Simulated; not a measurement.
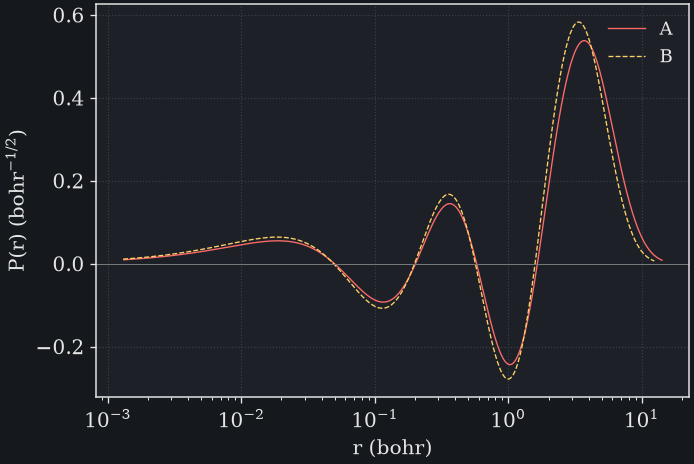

Two nuclei with the same 38 electrons, [Kr] 5s2, were computed: Sr; Z = 38.5 with 38 electrons. The calculation used the in-house radial solver at this level: scalar-relativistic Kohn-Sham, PBE, spin-polarised, spherical densities, point nucleus.

The plot shows P(r) = r R(r) of the 5s down orbital in both runs (large components where relativistic).

**Which curve belongs to which run?**

A is Sr (⟨r⟩ = 4.33 bohr, eigenvalue −3.53 eV); B is Z = 38.5 with 38 electrons (⟨r⟩ = 3.84 bohr, eigenvalue −6.67 eV). The larger nuclear charge pulls the orbital in.

Timing: of two timed runs behind this, the shorter took 0.2 s of wall time and the longer 0.21 s, on one thread (processor not recorded).
